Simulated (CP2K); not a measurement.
# 2-methylthiazole: C 1s absorption

2-methylthiazole (C₄H₅NS) as a free molecule: its C 1s excitations, computed by linear-response time-dependent DFT in CP2K (PBE with 45 % exact exchange, aug-cc-pVDZ basis) at a relaxed geometry; the core level is corrected by the GW2X method. Each line is drawn as a Gaussian of 0.6 eV full width. Dashed lines mark the ionisation thresholds.

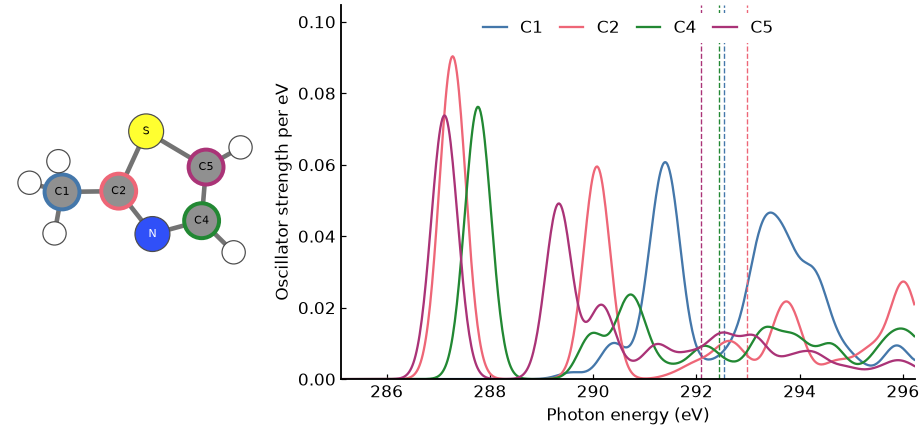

The first maxima lie at 287.1 eV for C5 (bonded to C, S and H), 287.3 eV for C2 (bonded to C, N and S), 287.8 eV for C4 (bonded to C, N and H) and 290.4 eV, a weak one, for C1 (bonded to C and three H). The level of C2 is the deepest: its ionisation energy, 293.0 eV, exceeds that of C5 by 0.9 eV. C 1s lines computed in this way lie anywhere from about right to 2.5 eV too high, depending on the molecule; vibrations are left out. Above the threshold the continuum is cut into single lines by the finite basis, so their positions mean little.

Cost of the run (CP2K, core-level spectrum, PBEh(45%), all-electron, C4H5NS, 11 atoms, basis aug-cc-pVDZ): 36 s of wall time on 2 threads of Arm Neoverse V2, shared host.
